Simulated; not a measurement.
## Electronic structure of H4N2Si in real space

Input file:

```
basis:
  gaussian:
    orbitals: def2-TZVPD
crystal:
  periodic: [false, false, false]
  atoms:
    - symbol: "N"
      position_ang: [0.934934, 0.320782, -0.554459]
    - symbol: "N"
      position_ang: [-1.878977, 0.087122, 0.474314]
    - symbol: Si
      position_ang: [-0.408436, 0.828954, 0.107026]
    - symbol: H
      position_ang: [-2.084123, -0.880045, 0.288094]
    - symbol: H
      position_ang: [1.137686, -0.607826, -0.888461]
    - symbol: H
      position_ang: [-2.641718, 0.581900, 0.906607]
    - symbol: H
      position_ang: [-0.509957, 2.234885, 0.532928]
hamiltonian:
  xc: {name: PBE0}
total_charge: 0
output: {forces: true, orbitals: {seedname: orbitals}}
```

Run with:

```sh
dft run input.yaml --threads 2 --pin off --max-ram 4350MiB --events-out events.jsonl --progress --plain --runs-dir runs
```

Geometry: PBE0-D4/def2-TZVP.

The calculation used isolated molecule in a Gaussian basis; Kohn-Sham density functional theory, functional PBE0.

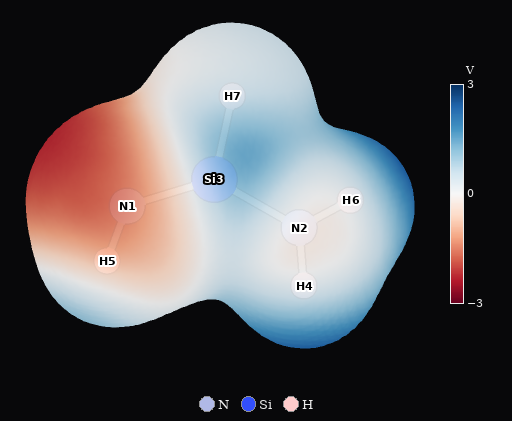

Figure 1. The molecular electrostatic potential painted on the density surface at 0.002 e/bohr³, seen across its widest extent; the colour scale runs from red (negative) to blue (positive).

### Where is the surface potential most negative and most positive?

The most negative region (about −2.3 V) lies over N1, the most positive (about +2.4 V) over H4 and H6. N1 is a likely acceptor of a hydrogen bond.

### What dipole moment does the calculation give?

Its dipole moment is 4.08 D.

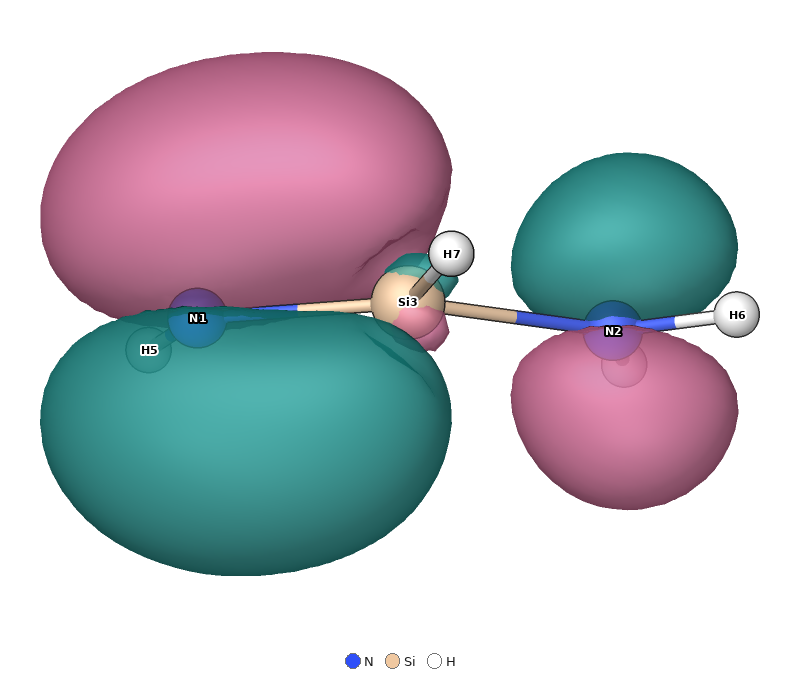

Figure 2. The HOMO at ±0.08 Å⁻³ᐟ² (teal and pink are the two phases), seen from one side.

### Where does this orbital lie, and at what energy?

By Hirshfeld shares it lies mainly on N1 (about 60 %), Si3 (about 25 %) and N2 (about 10 %); it changes sign across the molecular plane (π type); π-bonding across N1–Si3; π-antibonding (a node) across N2–Si3. Its energy is −6.98 eV.

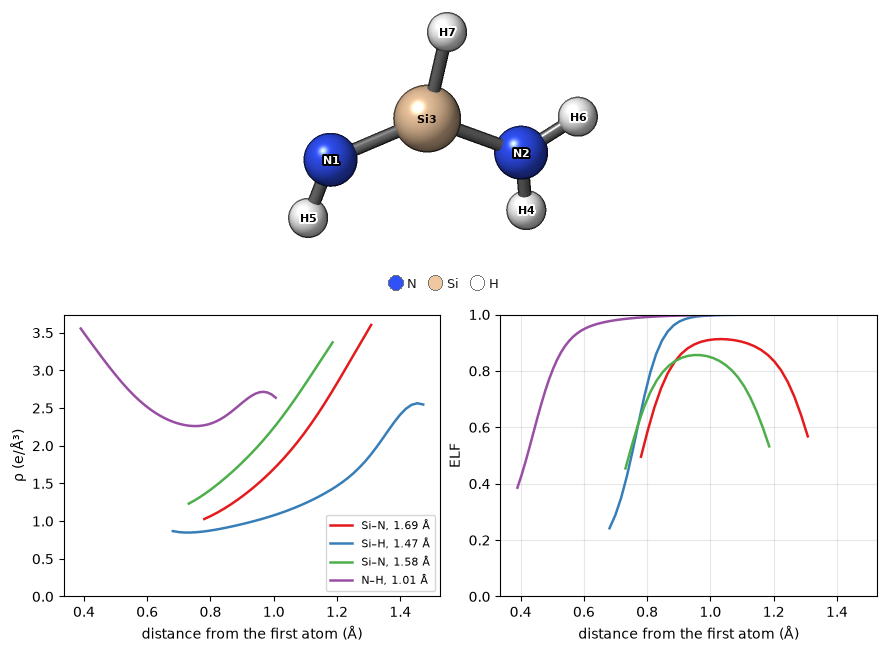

Figure 3. Electron density and ELF along straight lines between neighbouring atoms. The curves leave out the atomic cores. The structure is drawn too.

### What can be read from the curves?

Si–N (1.69 Å): the density is about 1.2 e/Å³ at the midpoint; the ELF peaks at about 0.90 between the atoms; a shared but strongly polarised pair.
Si–H (1.47 Å): ρ is about 0.85 e/Å³ halfway; the ELF climbs to about 1 towards the hydrogen, as it does in any bond to H.
Si–N (1.58 Å): the density is about 1.4 e/Å³ at the midpoint; the ELF peaks at about 0.85 between the atoms (a polar covalent bond).
N–H (1.01 Å): ρ at the midpoint is about 2.9 e/Å³; the ELF climbs to about 1 towards the hydrogen: an ordinary covalent bond to hydrogen.

Timing: the run behind this (7 atoms in its input) took 1.8 s of wall time on 2 threads of Arm Neoverse V2. The host was shared with other jobs. The program was a development build.
